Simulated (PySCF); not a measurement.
# C3H4FNO2Si: NMR shielding calculation

- system: C3H4FNO2Si
- method: GIAO PBE0/pcSseg-1 NMR shielding, non-relativistic, gas phase (PySCF 2.14.0)

The geometry comes from this level: GFN2-xTB, MD frame at 425 fs, 300 K. It belongs to a series of runs on one base structure; here: MD frame at 425 fs, 300 K. Figures and captions count atoms from 1; the log counts them from 0 in places.

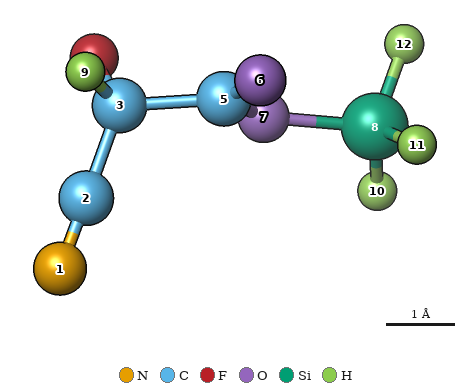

The structure as given in the input (ball-and-stick view, seen at a tilt; atoms are numbered from 1 in the order of the input).

Input
```
{"job": {"kind": "nmr", "xc": "PBE0", "basis": "pcSseg-1", "pop": false}, "charge": 0, "multiplicity": 1}
N     -3.817700    -1.317300     1.002400
C     -3.065300    -0.472400     0.816400
C     -2.088700     0.636800     0.678800
F     -2.205900     1.534400    -0.323100
C     -0.609600     0.139600     0.647100
O      0.031100     0.088800     1.682600
O     -0.202100    -0.227500    -0.526500
Si     1.266100    -0.954500    -0.924500
H     -2.342000     1.213500     1.580200
H      0.902700    -1.752000    -2.076500
H      1.788700    -1.560400     0.292000
H      2.121900     0.070000    -1.426900
```

The first line tells a small driver script what to run in PySCF; the rest is the geometry in Å.

Hardware: 1 CPU thread, shared host.

Run as:
```bash
OMP_NUM_THREADS=1 python <driver script> task.json out
```

Log
```
coarse grid: 11688 points
cycle   1  E = -710.3061182024  dE =  1.346e+00  |g| = 1.128e+00  |ddm| = 3.252e+00
cycle   2  E = -709.5403331179  dE =  7.658e-01  |g| = 2.295e+00  |ddm| = 2.242e+00
cycle   3  E = -710.5222587090  dE = -9.819e-01  |g| = 3.541e-01  |ddm| = 1.694e+00
cycle   4  E = -710.5430489609  dE = -2.079e-02  |g| = 1.251e-01  |ddm| = 2.810e-01
cycle   5  E = -710.5458710182  dE = -2.822e-03  |g| = 2.065e-02  |ddm| = 8.296e-02
cycle   6  E = -710.5459267006  dE = -5.568e-05  |g| = 1.255e-02  |ddm| = 2.017e-02
cycle   7  E = -710.5459561463  dE = -2.945e-05  |g| = 3.516e-03  |ddm| = 8.636e-03
cycle   8  E = -710.5459585393  dE = -2.393e-06  |g| = 5.392e-04  |ddm| = 2.630e-03
final grid: 112056 points
cycle   9  E = -710.6176765864  dE = -1.427e-05  |g| = 1.100e-02  |ddm| = 2.026e-02
cycle  10  E = -710.6176385248  dE =  3.806e-05  |g| = 1.841e-02  |ddm| = 1.700e-02
cycle  11  E = -710.6176964095  dE = -5.788e-05  |g| = 2.415e-03  |ddm| = 1.097e-02
cycle  12  E = -710.6176974503  dE = -1.041e-06  |g| = 3.926e-04  |ddm| = 1.594e-03
cycle  13  E = -710.6176974749  dE = -2.459e-08  |g| = 1.455e-04  |ddm| = 3.182e-04
cycle  14  E = -710.6176974776  dE = -2.705e-09  |g| = 1.004e-04  |ddm| = 1.359e-04
cycle  15  E = -710.6176974797  dE = -2.056e-09  |g| = 1.192e-05  |ddm| = 6.661e-05
cycle  16  E = -710.6176974797  dE = -3.206e-11  |g| = 2.747e-06  |ddm| = 1.074e-05
```

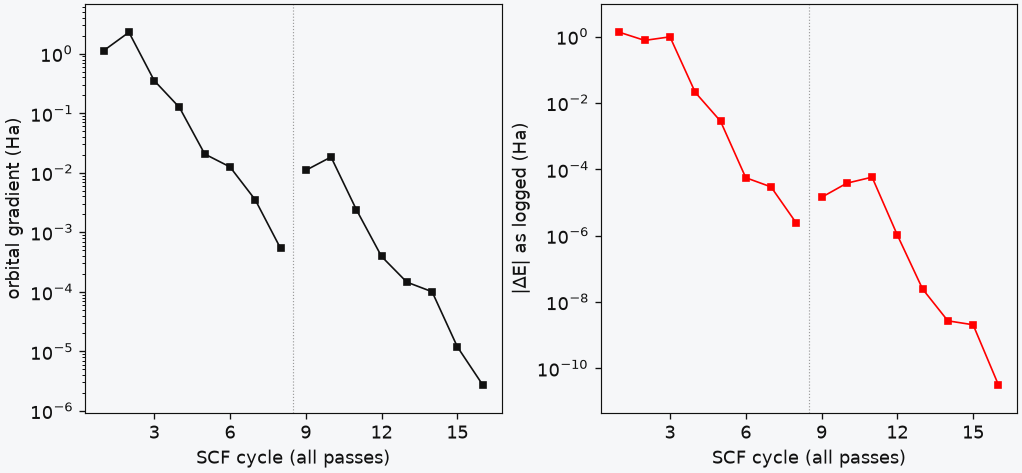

Convergence of the self-consistent field: orbital gradient and size of the energy change against the SCF cycle. The dotted line marks the change from a coarse to the final integration grid. The first 8 cycles use a coarse grid, the final grid takes over at cycle 9, and the field converges after 16 cycles in all.

```
converged SCF energy = -710.6176974797

GIAO shielding tensors (ppm)
atom      isotropic    diamagn.    paramagn.     s11        s22        s33       span
  0 N      -55.069     336.211    -391.280   -243.662   -193.127    271.582    515.244
  1 C       68.234     259.442    -191.207    -44.606    -43.135    292.444    337.050
  2 C      105.289     237.949    -132.660     76.418     90.550    148.900     72.481
  3 F      400.982     470.146     -69.164    363.203    400.651    439.092     75.889
  4 C       15.230     247.507    -232.277    -89.998     63.893     71.794    161.792
  5 O     -147.680     402.648    -550.328   -424.774   -280.204    261.939    686.712
  6 O      161.007     401.371    -240.365     22.030    195.153    265.836    243.807
  7 Si     383.174     880.417    -497.243    335.955    362.596    450.971    115.016
  8 H       25.741      25.101       0.640     22.633     25.998     28.592      5.959
  9 H       26.881      29.709      -2.828     23.258     25.774     31.611      8.353
 10 H       26.042      29.630      -3.588     22.795     25.257     30.074      7.279
 11 H       27.196      30.338      -3.142     23.692     25.584     32.312      8.620
```

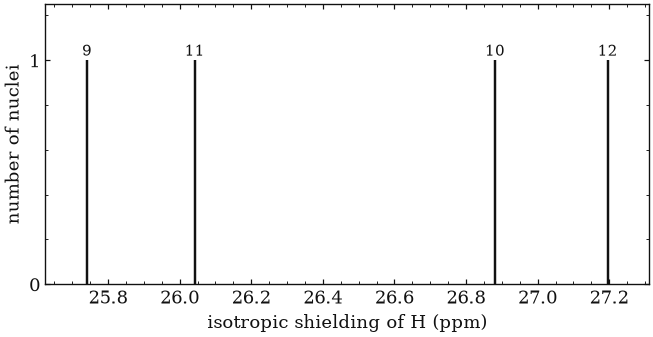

Isotropic shieldings of the hydrogen nuclei in this fixed geometry, labelled by atom number; shielding grows to the right, so chemical shift grows to the left. The least shielded is H9 (25.7 ppm), the most shielded H12 (27.2 ppm).

Summary

```json
{"quantity": "outcome", "value": "converged"}
{"quantity": "total energy", "value": "−710.617697 hartree"}
{"quantity": "HOMO", "value": "−8.83 eV"}
{"quantity": "LUMO", "value": "−1.42 eV"}
{"quantity": "dipole moment", "value": "3.10 D"}
{"quantity": "isotropic shielding, N", "value": "−55.1 ppm"}
{"quantity": "isotropic shielding, C", "value": "15.2 to 105.3 ppm"}
{"quantity": "isotropic shielding, F", "value": "401.0 ppm"}
{"quantity": "isotropic shielding, O", "value": "−147.7 to 161.0 ppm"}
{"quantity": "isotropic shielding, Si", "value": "383.2 ppm"}
{"quantity": "wall time", "value": "56 s"}
{"quantity": "peak memory", "value": "0.79 GiB"}
```

Hardware used: one thread of Intel Xeon at 2.5 GHz. The machine was shared with other jobs.
